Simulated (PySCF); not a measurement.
## Single-point calculation of C$_{2}$H$_{3}$NSi

- system: C$_{2}$H$_{3}$NSi
- method: RKS r2SCAN-D4/def2-TZVPP, density fitting (PySCF 2.14.0)

The geometry comes from this level: PBE0-D4/def2-TZVP.

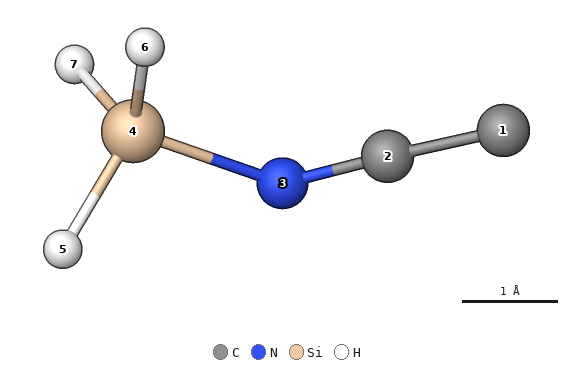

Fig. 1: The structure as given in the input (ball-and-stick view, seen at a tilt; atoms are numbered from 1 in the order of the input). Bond lengths as drawn: C–C 1.32 Å, C–N 1.23 Å, H–Si 1.48 Å and N–Si 1.77 Å.

### Input
```python
import json, numpy as np
from pyscf import gto, scf, dft, mp, cc
EV, BOHR = 27.211386245988, 0.529177210903
mol = gto.M(atom="""
C 0.848780 1.463679 -1.132263
C 0.663171 0.487433 -0.258781
N 0.548708 -0.416222 0.561591
Si -0.932948 -1.271369 1.018367
H -1.054570 -1.067305 2.479460
H -2.121486 -0.764022 0.291399
H -0.661481 -2.692002 0.702718
""", basis="def2-tzvpp", charge=0, spin=0, max_memory=4335, verbose=0)
def mean_field(mol, dm=None):
    mf = dft.RKS(mol, xc="r2scan").density_fit()
    mf.conv_tol = 1e-9; mf.grids.level = 4
    mf.kernel(dm0=dm)
    if not mf.converged: mf = mf.newton().run(mf.mo_coeff, mf.mo_occ)
    assert mf.converged
    return mf
def d4(mol):
    from pyscf.dispersion.dftd4 import DFTD4Dispersion
    real = gto.M(atom=[(mol.atom_pure_symbol(i), mol.atom_coord(i)) for i in range(7)], unit='B', charge=mol.charge, spin=None, basis='def2-svp', verbose=0)
    r = DFTD4Dispersion(real, xc="r2scan", atm=True).get_dispersion(grad=True); return r["energy"], r["gradient"]
def energy_and_gradient(mol, dm=None):
    mf = mean_field(mol, dm); e, g = d4(mol)
    return mf, (mf.e_tot + e) * EV, (mf.nuc_grad_method().kernel()[:7] + g) * EV / BOHR
out = {}
mf = mean_field(mol); e = d4(mol)[0]
out.update(energy=(mf.e_tot + e) * EV, converged=True, dispersion=e * EV)
out['s2'] = mf.spin_square()[0]; out['nelec'] = mol.nelec
print(f"Total energy {out['energy']:.6f} eV, <S^2> {out['s2']:.4f}")
json.dump(out, open("out.json", "w"), default=float)
```

Launch command:
```bash
OMP_NUM_THREADS=2 python run.py
```

### What the program printed
```
Total energy -11483.779190 eV, <S^2> 0.0000
```

### Results in brief

```csv
quantity,value
outcome,converged
total energy,−11483.7792 eV
dispersion energy,−0.0325 eV
hardware,"2 threads of AMD EPYC, 23 GiB of memory available, shared host"
wall time,17 s (CPU time 32 s)
peak memory,0.68 GiB
```
